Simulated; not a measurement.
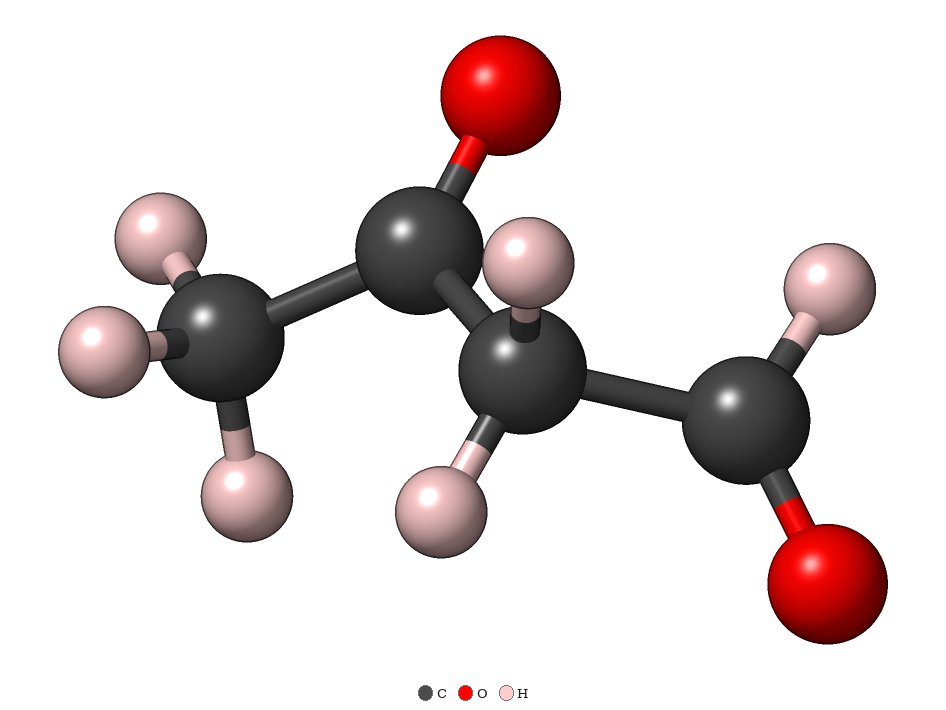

(Drawn from a calculation with the program.)

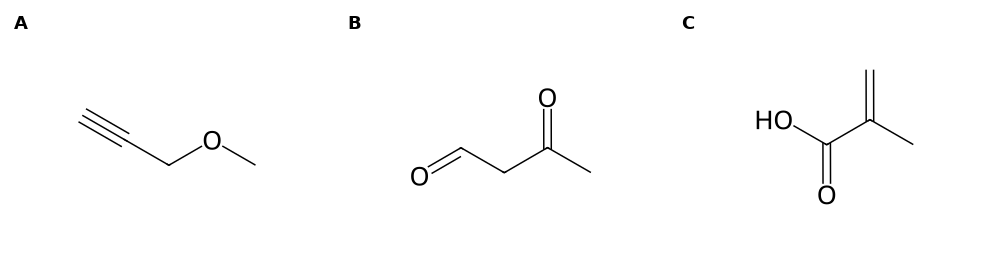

The first picture shows one of the molecules drawn in the second. Which?

B, `CC(=O)CC=O`.

Cost: 3 timed runs behind this (inputs of 11 to 12 atoms) needed 4.8 to 19 s of wall time each, on 4 threads of Arm Neoverse V1 or Intel Xeon 6975P-C. The hosts were shared, and the program was a development build.
